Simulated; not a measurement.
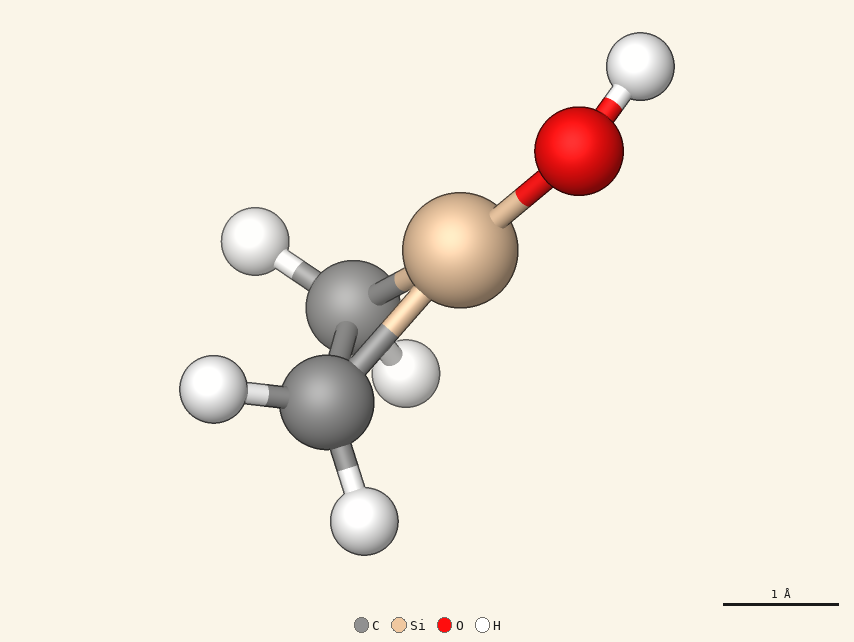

Ball-and-stick drawing of a structure. Every bond is drawn as one stick, whatever its order.

Charge +1, singlet. The computed structure is the end point of a PBE0-D4/def2-TZVP optimisation. No frequency run is at hand to confirm it as a minimum.

**Which formula does it have?**

C2H5OSi(+), 9 atoms: 2 carbon, 5 hydrogen, 1 oxygen and 1 silicon.

**How many bonds of each kind are drawn?**

4 C–H, 2 C–Si, 1 O–H, 1 C–C, 1 O–Si. Sticks follow a distance rule.

**Give the symmetry (Schoenflies symbol).**

Cs.

**How many atoms are distinct by symmetry?**

7: 1 C, 1 Si, 1 C, 1 O, 2 H, 2 H, 1 H.

Timing: the PBE0-D4/def2-TZVP run behind this (9 atoms in its input) took 25 s of wall time on 2 threads of Arm Neoverse V1. The host was shared, and the program was a development build.
